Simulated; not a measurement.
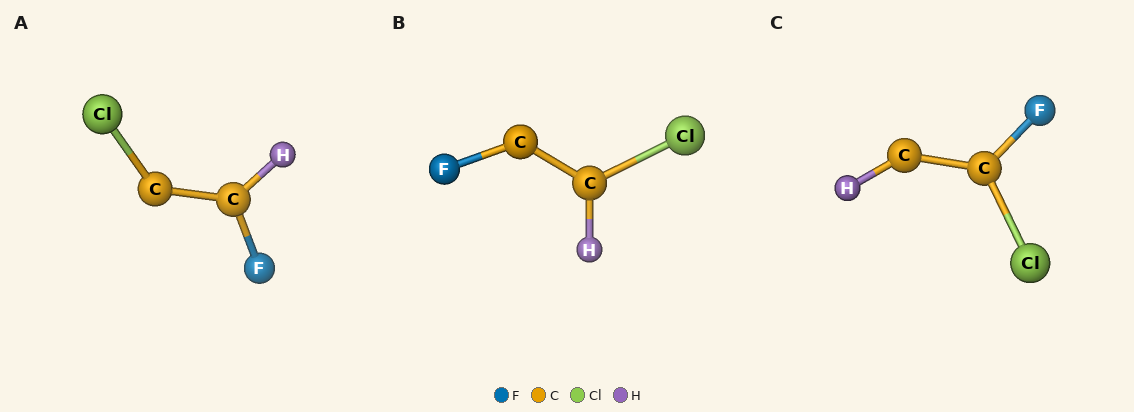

3 stationary structures of one formula. State: neutral, doublet. Geometries: PBE0-D4/def2-TZVP. Electronic energies: UHF-CCSD(T) (frozen core)/def2-TZVPP, without zero-point energy. No frequency run is at hand to confirm each as a minimum.

Which is lowest in energy, and by how much?

A is lowest; C lies 4.7 kJ/mol above it (Cs), B lies 13.3 kJ/mol above it (Cs).

The determinant isn't a pure spin state (⟨S²⟩ up to 0.97).

Timing: 3 timed runs behind this (CCSD(T)/def2-TZVPP; inputs of 5 atoms) took 88 s to 1.7 min of wall time each, on 2 threads of Intel Xeon Platinum 8259CL. The hosts were shared, and the program was a development build.
